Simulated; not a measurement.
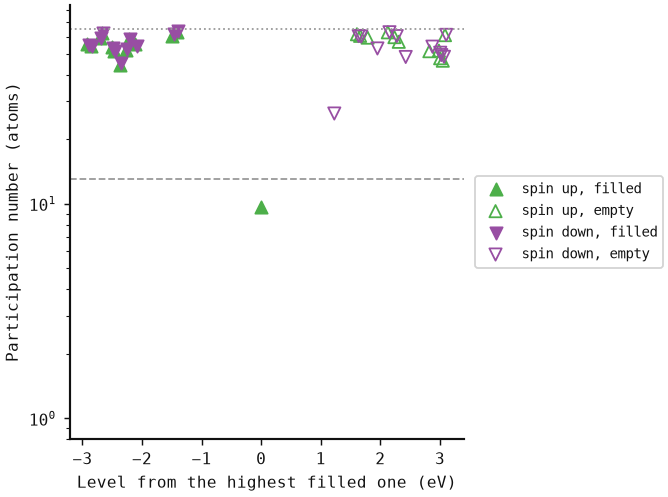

Levels near the gap of a 65-atom cell against the number of atoms over which each spreads (dotted: all atoms; dashed: a fifth of them). Host BP with F on a site of P and interstitial P.

The material is B32P32F (defect cell), 65 atoms in the cell.

Computed with an electronic-structure code: DFT, HSE06, PAW, plane waves, one k point, (0.25, 0.25, 0.25), 420 eV cutoff.

**Which of these levels are localised (under the dashed line)?**

1 of the 48 levels shown spreads over less than a fifth of the cell: 0.00 eV (spin up, filled, over about 10 atoms, mostly P).

**What is the spin state?**

The cell's moment is 1.0 μB.

**How far apart are the highest filled and the lowest empty level?**

The lowest empty level lies 1.23 eV above the highest filled one.

One k point in a finite cell, so levels carry errors of tenths of an eV.

Run time: a run of the HSE06 single point behind this (65 atoms in its input) needed 2.5 min on 8 threads of Intel Xeon Platinum 8375C. The host was shared, and the program was a development build.
